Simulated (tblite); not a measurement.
# GFN1-xTB run of [CrSO3]2− ([CrO3S]2-)

What is the vertical singlet–triplet gap of [CrSO3]2− ([CrO3S]2-) at GFN1-xTB? 

Program for the calculation: tblite 0.8.0.

4 further runs of the same task are left out: 4 set aside as unsound or not needed.

## Step 1: The system as given

[CrSO3]2−: 5 atoms, total charge -2, spin state singlet. As SMILES, `[O]=[Cr-2](=[O])(=[O])=[S]`. The shape comes from GFN2-xTB, which is rough for such elements, and wasn't checked as a minimum.

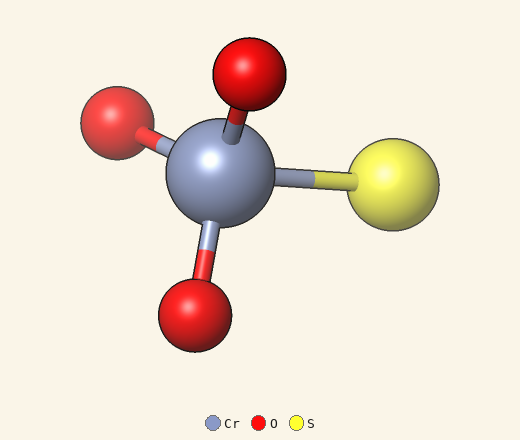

The structure, seen from a chosen angle (chromium light blue, oxygen red, sulfur yellow).

## Step 2: Energy and gradient at GFN1-xTB

Input file geom.xyz:

```xyz
5

Cr     0.085130     0.146580     0.062250
O      0.031760     0.015430     1.660440
O      1.566660     0.040060    -0.545640
O     -0.762990     1.380680    -0.514560
S     -0.920570    -1.582740    -0.662490
```

Input file job.py:

```python
import json
import numpy as np
from ase.io import read
from tblite.ase import TBLite
from ase.units import Debye

molecule = read("geom.xyz")
start = molecule.get_positions()

molecule.calc = TBLite(
    method="GFN1-xTB",
    charge=-2,
    multiplicity=1,
    accuracy=0.1,
    spin_polarization=1.0,
    verbosity=0,
)
print(f"Potential energy: {molecule.get_potential_energy():.6f} eV")
print(f"Dipole: {np.linalg.norm(molecule.get_dipole_moment()) / Debye:.4f} D")
for a, q in zip(molecule, molecule.get_charges()):
    print(f"{a.symbol}{a.index + 1} {q:+.4f}")
print("Forces (eV/angstrom):")
for a, F in zip(molecule, molecule.get_forces()):
    print(f"{a.symbol:<2} {F[0]:11.6f} {F[1]:11.6f} {F[2]:11.6f}")
json.dump(dict(energy=molecule.get_potential_energy(), forces=molecule.get_forces().tolist(), dipole=molecule.get_dipole_moment().tolist(), charges=molecule.get_charges().tolist(),
               symbols=molecule.get_chemical_symbols(), start=start.tolist(), final=molecule.positions.tolist()), open("results.json", "w"))
```

Started as:

```bash
python job.py
```

Output:

```text
Potential energy: -544.428557 eV
Dipole: 0.1649 D
Cr1 +0.6840
O2 -0.7139
O3 -0.7137
O4 -0.7137
S5 -0.5428
Forces (eV/angstrom):
Cr   -0.499921   -0.873606   -0.393629
O     0.212116    0.392922   -0.865152
O    -0.750341    0.388179    0.518781
O     0.719776   -0.452312    0.499265
S     0.318369    0.544817    0.240735
```

Run time: 1.6 s. Hardware: 1 thread of Intel Xeon at 2.50GHz (Skylake/Cascade Lake), shared host; peak memory 0.09 GiB.

## Step 3: The triplet

Input file job.py:

```python
import json
import numpy as np
from tblite.interface import Calculator
from tblite.interface import symbols_to_numbers

geometry = """
Cr     0.085130     0.146580     0.062250
O      0.031760     0.015430     1.660440
O      1.566660     0.040060    -0.545640
O     -0.762990     1.380680    -0.514560
S     -0.920570    -1.582740    -0.662490
"""
lines = [l.split() for l in geometry.strip().splitlines()]
symbols = [l[0] for l in lines]
numbers = np.array(symbols_to_numbers(symbols))
positions = np.array([l[1:4] for l in lines], float) / 0.5291772

xtb = Calculator("GFN1-xTB", numbers, positions, charge=-2, uhf=2)
xtb.set("verbosity", 0)
xtb.set("accuracy", 0.1)
xtb.add("spin-polarization", 1.0)
res = xtb.singlepoint()

print(f"E(total): {res.get('energy'):.8f} Eh")
eps = np.atleast_2d(res.get("orbital-energies")) * 27.211386
occ = np.atleast_2d(res.get("orbital-occupations"))
filled = occ.sum(axis=0) if eps.shape[0] == 1 else occ[0]
homo = np.nonzero(filled > 0.5)[0].max()
print(f"HOMO {eps[0, homo]:.4f} eV")
if homo + 1 < eps.shape[1]:
    print(f"LUMO {eps[0, homo + 1]:.4f} eV, gap {eps[0, homo + 1] - eps[0, homo]:.4f} eV")
mu = res.get("dipole") * 2.541746
print(f"Dipole moment: {np.linalg.norm(mu):.4f} D, components " + " ".join(f"{c:.4f}" for c in mu))
q = res.get("charges")
g = res.get("gradient")
print("atom     charge      dE/dx        dE/dy        dE/dz   (Eh/bohr)")
for i, s in enumerate(symbols):
    print(f"{s:<2}{i + 1:<3} {q[i]:9.4f} {g[i, 0]:12.7f} {g[i, 1]:12.7f} {g[i, 2]:12.7f}")
print(f"gradient norm {np.linalg.norm(g):.6f} Eh/bohr")
out = {k: np.asarray(res.get(k)).tolist() for k in ("energy", "gradient", "charges", "dipole", "orbital-energies", "orbital-occupations")}
out.update(symbols=symbols, positions=(positions * 0.529177210903).tolist())
json.dump(out, open("results.json", "w"))
```

Started as:

```bash
python job.py
```

Output:

```text
E(total): -19.91655300 Eh
HOMO 2.3954 eV
LUMO 2.3975 eV, gap 0.0021 eV
Dipole moment: 2.2208 D, components -1.0549 -1.8053 -0.7483
atom     charge      dE/dx        dE/dy        dE/dz   (Eh/bohr)
Cr1      0.6397   -0.0156760   -0.0279344   -0.0124435
O 2     -0.7457    0.0020397    0.0041100   -0.0132187
O 3     -0.7457   -0.0123911    0.0037925    0.0069839
O 4     -0.7455    0.0094003   -0.0085893    0.0066766
S 5     -0.4028    0.0166270    0.0286212    0.0120016
gradient norm 0.055134 Eh/bohr
```

Run time: 0.36 s. Hardware: 1 thread of Intel Xeon at 2.50GHz (Skylake/Cascade Lake), shared host.

## Step 4: Summary of results

At GFN1-xTB:

| quantity | value |
| --- | --- |
| singlet: total energy | -20.00738 Eh |
| singlet: largest force on an atom | 1.081 eV/Å |
| triplet: total energy | -19.91655 Eh |
| triplet: HOMO energy (as the program lists it) | 2.40 eV |
| triplet: LUMO energy (as the program lists it) | 2.40 eV |
| triplet: largest force on an atom | 1.811 eV/Å |
| vertical energy of the triplet above the singlet | 2.472 eV |

What this shows: At this shape the triplet lies 2.47 eV (238 kJ/mol) above the singlet. The largest force (singlet) is 1.08 eV/Å: the shape isn't a stationary point for this species at this level. Mulliken charges (singlet) run from -0.71 on O2 to +0.68 on Cr1. The HOMO (triplet) lies at positive energy, 2.40 eV: the electron is unbound at this level or held by a compact basis; values depend on the basis.
